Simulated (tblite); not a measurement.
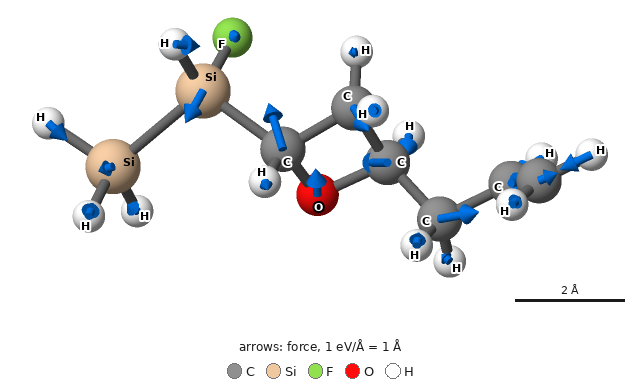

Starting geometry of C6H13FOSi2 with the computed forces as blue arrows. Style: ball-and-stick. Shown at a tilt.

The calculation used GFN2-xTB geometry optimisation, gas phase (tblite 0.8.0). 

Is this structure relaxed? If not, where do the atoms go?

It isn't relaxed: the largest force vector, on a C atom, is 1.12 eV/Å. The final displacements have little in common with the starting forces (cosine between the two patterns 0.09). An H atom moves most after the best rigid fit: 1.48 Å. Largest moves by element: H 1.48 Å, O 0.95 Å, Si 0.92 Å, F 0.80 Å, C 0.69 Å. Some distances before and after: H–Si 1.492 → 1.462 Å, C–H 1.108 → 1.082 Å, C–Si 1.935 → 1.910 Å, C–H 1.119 → 1.098 Å. Among the angles between lasting bonds that change: Si–Si–H 110.5° → 126.8°, Si–C–O 114.9° → 106.4°, F–Si–H 107.1° → 99.6°. Among other motions, torsion angles change about C–Si by about 40°. After 211 geometry steps the energy has fallen by 0.249 eV.

The GFN2-xTB geometry optimisation behind this (23 atoms in its input) took 4 s of wall time on one thread of Arm Neoverse N1, with a peak memory of 0.18 GiB. The host was shared with other jobs, which can slow a run.
